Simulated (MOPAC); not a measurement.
**SnNH4F (SMILES [NH2][SnH2][F]): PM7**

What is the vertical ionisation energy of SnNH4F at PM7? 

The calculation is run with MOPAC 23.2.5.

6 further runs of the same task are left out: 1 that didn't finish, 5 set aside as unsound or not needed.

## 1. The system as given

SnNH4F has 7 atoms, charge 0, and is taken as a singlet. SMILES: `[NH2][SnH2][F]`. The shape was relaxed beforehand at PM7. This is one conformer, not always the lowest.

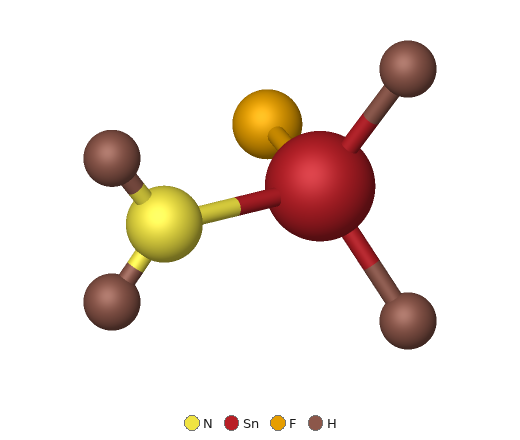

The structure, seen from a chosen angle (nitrogen yellow, tin red, fluorine amber, hydrogen brown).

## 2. The harmonic vibrations at PM7

The input, job.mop:

```
THERMO(200,600,200) FORCE PM7 AUX(PRECISION=6) THREADS=1
FH4NSn charge 0

N     -0.753302 1     0.253573 1    -0.982077 1
Sn     0.512850 1    -0.062405 1     0.544769 1
F      0.209780 1    -1.872343 1     1.262211 1
H     -1.713720 1     0.481387 1    -0.869834 1
H     -0.621488 1    -0.108650 1    -1.897678 1
H      0.219562 1     1.053629 1     1.807324 1
H      2.134048 1     0.018854 1     0.005578 1
```

Launch:

```bash
$ mopac job.mop
```

job.out, shortened:

```text
MOPAC v23.2.5
PM7 CALCULATION RESULTS
[...]
           Empirical Formula: H4 N Sn F  =     7 atoms
      MOLECULAR POINT GROUP   :   Cs
[...]
 DIPOLE           X         Y         Z       TOTAL
 POINT-CHG.     1.040    -5.105     0.000     5.210
 HYBRID        -1.641     2.152     0.000     2.706
 SUM           -0.601    -2.953     0.000     3.014
          GRADIENT NORM =   0.00641
[...]
          ZERO POINT ENERGY      24.758 KCAL/MOL
[...]
 FREQUENCY           151.38         N 1 -- Sn2         +38.0% (120.7%)      3.3%
[...]
 FREQUENCY           191.18         N 1 -- H 4         +45.7% (148.7%)      0.9%
[...]
 FREQUENCY          2295.49         Sn2 -- H 7         +50.0% ( 70.6%)     99.1%
[...]
 FREQUENCY          2296.58         Sn2 -- H 6         +50.0% ( 70.8%)     99.4%
[...]
 FREQUENCY          2808.56         N 1 -- H 4         +49.6% ( 72.3%)     97.6%
[...]
 FREQUENCY          2878.91         N 1 -- H 5         +49.8% ( 69.0%)     98.6%
[...]
   TEMP. (K)   PARTITION FUNCTION   H.O.F.    ENTHALPY  HEAT CAPACITY ENTROPY
                                   KCAL/MOL   CAL/MOLE    CAL/K/MOL  CAL/K/MOL
 298.00  VIB.     0.5359D+01                  1577.4157    11.7232     8.6294
         ROT.     0.6044D+05                   888.2803     2.9808    24.8588
         INT.     0.3239D+06                  2465.6960    14.7040    33.4882
         TRA.     0.1879D+28                  1480.4672     4.9680    41.0361
         TOT.                      -52.514    3946.1632    19.6721    74.5242
 200.00  VIB.     0.2340D+01                   618.3767     7.6220     4.7814
         ROT.     0.3323D+05                   596.1613     2.9808    23.6701
[...]
           FORCE CONSTANT IN CARTESIAN COORDINATES (Millidynes/A)
    ATOM   CHEMICAL       X               Y               Z
   NUMBER   SYMBOL  FORCE CONSTANT  FORCE CONSTANT  FORCE CONSTANT
      1       N        6.552760        0.738214        6.153180
      2      Sn        5.206524        5.093088        5.140792
      3       F        0.507500        3.286547        0.149413
      4       H        2.001552        0.185259        3.373353
      5       H        2.001547        0.185269        3.373347
      6       H        0.584398        0.792156        2.176548
      7       H        0.584401        0.792133        2.176569
[...]
 * JOB ENDED NORMALLY *
[...]
```

It took 0.14 s on 1 thread of AMD EPYC 7R13 (Zen 3), shared host.

## 3. The doublet cation: a single-point energy at PM7

The input, fh4nsn.mop:

```
PM7 DOUBLET 1SCF DISP CHARGE=1 AUX(PRECISION=9) THREADS=1
energy of FH4NSn

N     -0.753302 1     0.253573 1    -0.982077 1
Sn     0.512850 1    -0.062405 1     0.544769 1
F      0.209780 1    -1.872343 1     1.262211 1
H     -1.713720 1     0.481387 1    -0.869834 1
H     -0.621488 1    -0.108650 1    -1.897678 1
H      0.219562 1     1.053629 1     1.807324 1
H      2.134048 1     0.018854 1     0.005578 1
```

Launch:

```bash
$ mopac fh4nsn.mop
```

fh4nsn.out, shortened:

```text
MOPAC v23.2.5
PM7 CALCULATION RESULTS
[...]
           Empirical Formula: H4 N Sn F  =     7 atoms
      MOLECULAR POINT GROUP   :   Cs
[...]
     SCF FIELD WAS ACHIEVED
[...]
                              SUM =        147.75986 KCAL/MOL = FINAL HEAT OF FORMATION
          TOTAL ENERGY            =       -787.12760 EV
          ELECTRONIC ENERGY       =      -1595.29852 EV
          CORE-CORE REPULSION     =        808.17093 EV
          COSMO AREA              =        104.85 SQUARE ANGSTROMS
          COSMO VOLUME            =         92.08 CUBIC ANGSTROMS
          IONIZATION POTENTIAL    =         16.998712 EV
          ALPHA SOMO LUMO (EV)    =        -17.016 -4.469
          BETA  SOMO LUMO (EV)    =        -16.999 -8.355
          NO. OF ALPHA ELECTRONS  =         10
          NO. OF BETA  ELECTRONS  =          9
          MOLECULAR WEIGHT        =        155.7267         POINT GROUP:  Cs
[...]
                             CARTESIAN COORDINATES
   1    N       -0.753302000     0.253573000    -0.982077000
   2   Sn        0.512850000    -0.062405000     0.544769000
   3    F        0.209780000    -1.872343000     1.262211000
   4    H       -1.713720000     0.481387000    -0.869834000
   5    H       -0.621488000    -0.108650000    -1.897678000
   6    H        0.219562000     1.053629000     1.807324000
   7    H        2.134048000     0.018854000     0.005578000
           Empirical Formula: H4 N Sn F  =     7 atoms
      MOLECULAR POINT GROUP   :   Cs
[...]
              NET ATOMIC CHARGES AND DIPOLE CONTRIBUTIONS
  ATOM NO.   TYPE          CHARGE      No. of ELECS.   s-Pop       p-Pop
    1          N          -0.280087        5.2801     1.59362     3.68647
    2         Sn           1.214750        2.7853     0.77010     2.01515
    3          F          -0.568091        7.5681     1.96803     5.60006
    4          H           0.299538        0.7005     0.70046
    5          H           0.299504        0.7005     0.70050
    6          H           0.017234        0.9828     0.98277
    7          H           0.017151        0.9828     0.98285
 DIPOLE           X         Y         Z       TOTAL
 POINT-CHG.    -1.408     6.200    -5.056     8.123
 HYBRID        -2.033    -1.545    -1.274     2.854
 SUM           -3.441     4.655    -6.330     8.578
[...]
                    (S**2)  =    0.759390
[...]
 * JOB ENDED NORMALLY *
[...]
```

Wall time 0.06 s (1 thread of AMD EPYC 7R13 (Zen 3), shared host).

## 4. Summary of results

At PM7:

| quantity | value |
| --- | --- |
| run 2, PM7: heat of formation | -52.5 kcal/mol |
| run 2, PM7: lowest harmonic wavenumber | 151 cm⁻¹ |
| run 2, PM7: highest harmonic wavenumber | 2879 cm⁻¹ |
| run 2, PM7: zero-point energy | 103.6 kJ/mol |
| doublet cation: total energy | -28.92641 Eh |
| doublet cation: HOMO energy (over α and β) | -17.00 eV |
| doublet cation: LUMO energy (over α and β) | -8.36 eV |
| doublet cation: dispersion energy | -0.85 kJ/mol |
| doublet cation: heat of formation | 147.8 kcal/mol |
| doublet cation: ⟨S²⟩ | 0.759 |
| vertical ionisation energy (to the doublet cation) | 8.685 eV |

What this shows: Removing an electron at fixed nuclei costs 8.68 eV (200 kcal/mol). All 15 modes (run 2, PM7) are real, so the shape is a minimum at this level.
